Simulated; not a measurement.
Single-point calculation, with input and output: LaNiSn

- system: LaNiSn (Pnma, 12 atoms in the cell)
- method: DFT with r2SCAN, PAW plane waves, Ueff = 6.74 eV on La d

The structure is a generated one, with these elements put on the sites of a known structure type; it need not be a known phase.

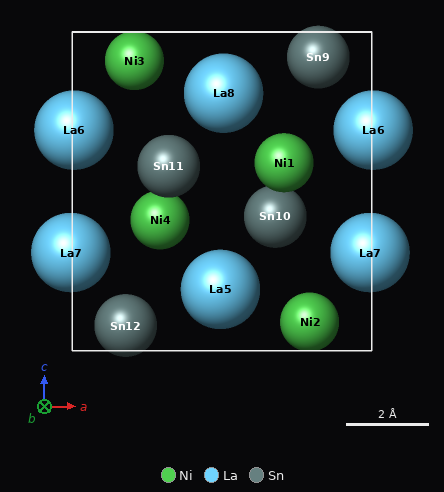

Fig. 1: The input geometry (spheres-only view of the cell of the calculation, along the b axis; atoms are numbered from 1 in the order of the input).

### Input
```yaml
crystal:
  lattice:
    - [7.307347, 0.0, 0.0]
    - [0.0, 4.505105, 0.0]
    - [0.0, 0.0, 7.781202]
  atoms:
    - { symbol: Ni, position: [0.7073, 0.25, 0.5897] }
    - { symbol: Ni, position: [0.7927, 0.75, 0.0897] }
    - { symbol: Ni, position: [0.2073, 0.25, 0.9103] }
    - { symbol: Ni, position: [0.2927, 0.75, 0.4103] }
    - { symbol: La, position: [0.4948, 0.25, 0.1921] }
    - { symbol: La, position: [0.0052, 0.75, 0.6921] }
    - { symbol: La, position: [0.9948, 0.25, 0.3079] }
    - { symbol: La, position: [0.5052, 0.75, 0.8079] }
    - { symbol: Sn, position: [0.8219, 0.25, 0.9212] }
    - { symbol: Sn, position: [0.6781, 0.75, 0.4212] }
    - { symbol: Sn, position: [0.3219, 0.25, 0.5788] }
    - { symbol: Sn, position: [0.1781, 0.75, 0.0788] }
  symmetry: { tolerance: 0.0003 }
kpoints:
  mp_grid: { grid: [5, 8, 5], shift: [0, 0, 0] }
  band_path:
    path:
      - [0.0, 0.0, 0.0]
      - [0.5, 0.0, 0.0]
      - [0.5, 0.5, 0.0]
      - [0.0, 0.5, 0.0]
      - [0.0, 0.0, 0.0]
      - [0.0, 0.0, 0.5]
      - [0.5, 0.0, 0.5]
      - [0.5, 0.5, 0.5]
      - [0.0, 0.5, 0.5]
      - [0.0, 0.0, 0.5]
      - [0.5, 0.0, 0.0]
    npoints: 7
magnetization:
  spin_polarized: false
scf:
  occupations: { method: fermi_dirac }
  lower_state_search: "off"
  max_iter: 200
hamiltonian:
  pseudopotentials: { kind: paw }
  xc: r2scan
  hubbard:
    projectors: all-electron-ortho-atomic
    sites: [{ species: La, l: d, u_eff: 6.74 }]
basis:
  ecutwfc: 500
  fft_grid_basis: typed
output:
  forces: true
  stress: true
  eigenvalues: true
  bader: true
  populations: true
  elf: true
  write_potential: true
  volumetric_format: npy
  dos:
    e_range: [-12, 8]
    de: 0.05
    projected: { site_lists: { La: [La], Ni: [Ni], Sn: [Sn] } }
  write_density: true
checkpoint:
  read: saved_state
```

Machine: 1 thread of Arm Neoverse V2, 24 GiB of memory available, shared host.

Launch command:
```bash
dft run input.yaml --threads 1 --pin off --max-ram 2560MiB --backend cpu --events-out ev --progress --plain --runs-dir out
```

### The program's output
```
Ni: projections on atomic orbitals take those of the free atom [Ne] 3s2 3p6 3d8 4s2, of charge +0.00 (hamiltonian.pseudopotentials.projection_atoms); the dataset's partial waves leave at most 1.6e-6 of an orbital's norm unspanned inside its sphere
La: projections on atomic orbitals take those of the free atom [Kr 4d10] 4f0 5s2 5p6 5d1 6s2, of charge +0.00 (hamiltonian.pseudopotentials.projection_atoms); the dataset's partial waves leave at most 1.9e-5 of an orbital's norm unspanned inside its sphere
Sn: projections on atomic orbitals take those of the free atom [Kr] 4d10 5s2 5p2, of charge +0.00 (hamiltonian.pseudopotentials.projection_atoms); the dataset's partial waves leave at most 5.0e-6 of an orbital's norm unspanned inside its sphere
Engine: dft, aarch64-unknown-linux-gnu
Pseudopotentials: kind: paw
Pseudopotential: Ni, paw, valence charge 18, recommended cutoff 500 eV (meta_gga), Ni.paw
Pseudopotential: La, paw, valence charge 11, recommended cutoff 500 eV (meta_gga), La.paw
Pseudopotential: Sn, paw, valence charge 14, recommended cutoff 500 eV (meta_gga), Sn.paw
Functional definition: r2SCAN
  parameter k0 = 0.174
  parameter k1 = 0.065
  parameter a1 = 4.9479
  exchange = r2scan_x(k0 = k0, k1 = k1, a1 = a1)
  correlation = r2scan_c
Error: memory limit exceeded: the `energy derivatives` phase needs 2.58 GiB against the run's memory maximum of 2.50 GiB; largest carriers: hubbard atomic tables 0.63 GiB, hubbard raw tables 0.63 GiB, wavefunctions 0.45 GiB, unmodelled-tail allowance 0.28 GiB, ion tables 0.21 GiB; this run sums exchange and correlation above basis.xc_grid: 1 (its plan line states the level, which a resume's fixed deck keeps): xc box scratch, where this phase holds it, is freed by typing basis.xc_grid: 1 where that is served, the dense box, on which forces and the stress change with where the atoms sit on the grid; above 1 it holds sets of fields, each of the dense FFT grid's size, one where xc_sum_sets_ram_shed is told, and more where that grid is small for the threads, which a lower --threads can ease, or where more sets divide its points along the first axis more evenly among the threads; basis.xc_grid: 2 can take less where it holds more than four sets; beside a kernel that the sum folds it holds no such fields, which stand under nonlocal-correlation fold; on files that bring a core charge a lower level frees more under converged xc re-evaluation or converged xc re-evaluation excess, where this phase holds it, and far more under ion tables or, behind the SCF, source scf tables, which hold that charge on the exchange–correlation grid, the cube of the level in points for each point of the dense grid (where the key is left out runs that use forces, runs that use the stress, dielectric runs by a finite field, finite-displacement phonons, runs of phonons.displacement_patterns under a GGA or a meta-GGA, phonons by method: dfpt, dielectric runs by the response, runs on support functions, runs on PAW files under a meta-GGA or a hybrid on one, runs at kind: all_electron or under a hybrid on a GGA, runs under a text's formulas of a gradient, and runs on PAW files that evaluate rPW86 or Becke's exchange or LYP's correlation can take a finer level, which can go by the root key accuracy; a number is taken as typed; a frozen pass over a finer state takes that state's level too); a lower level also moves a phonon response's frequencies, a U that a linear-response series measures and a field's Born charges, by the response (dielectric, § Limitations, in the input reference) or by a finite field; with basis.ecutrho_ratio left out a phonons.method: dfpt run under a GGA can take a denser grid at level 1, and more memory; under checkpoint.post_process_only, output.atomic_orbital_hamiltonian's pass stands at its saved state's level: that level is lowered only in the run that saves the state, and a lower --threads takes less chiefly on a dense grid that is small for the threads; wavefunction blocks cannot be spilled: the DFT+U terms tabulate every k-point at once
with nothing else changed it takes a maximum of at least 2.58 GiB, with nothing to spare, and 2.84 GiB leaves up to a tenth: --max-ram 2.84GiB where that set the maximum, else more of the term that did, and with no share typed, where 2.84 GiB is over 0.88 of the host's memory or its container's limit, a share of 0.88 or more that holds the maximum too (--max-ram-frac F), where one does; The budget is ten elevenths of this run's memory maximum, which was set by `override`, `--max-ram`. Only more of that lifts it, as far as the next of its terms, where there is one: `probe`, the memory found free on the host or within its container's limit (plus what this process already holds); `hard-limit-fraction`, `--max-ram-frac`'s share of the host's memory or its container's limit, at most the whole. Or run on fewer --threads (every phase holds memory for each worker), or reduce the deck (k-points, bands, cutoff, basis.xc_grid; a resume cannot: its deck is fixed); --dry-run prints the memory plan (there is none under scf.eigensolver.kind: dense, nor of a phonons: deck that is refused for the q-mesh of its integrals; under relax.cell it leaves out what runs after the relaxation; the manual's page Python interface lists what else it leaves out, under The engine at run.memory_plan())
```

### What the run reported

- outcome: refused by the program
- space group (tolerance 0.01 Å): Pnma (62)

### What went wrong

The program refused the input: “memory limit exceeded: the `energy derivatives` phase needs 2.58 GiB against the run's memory maximum of 2.50 GiB; largest carriers: hubbard atomic tables 0.63 GiB, hubbard raw tables 0.63 GiB, wavefunctions 0.45 GiB, unmodelled-tail allowance 0.28 GiB, ion tables 0.21 GiB …”

Time and hardware: the run behind this (12 atoms in its input) lasted 14 s of wall time on one thread of Arm Neoverse V2. The machine was shared, so the time is rough. The program was a development build.
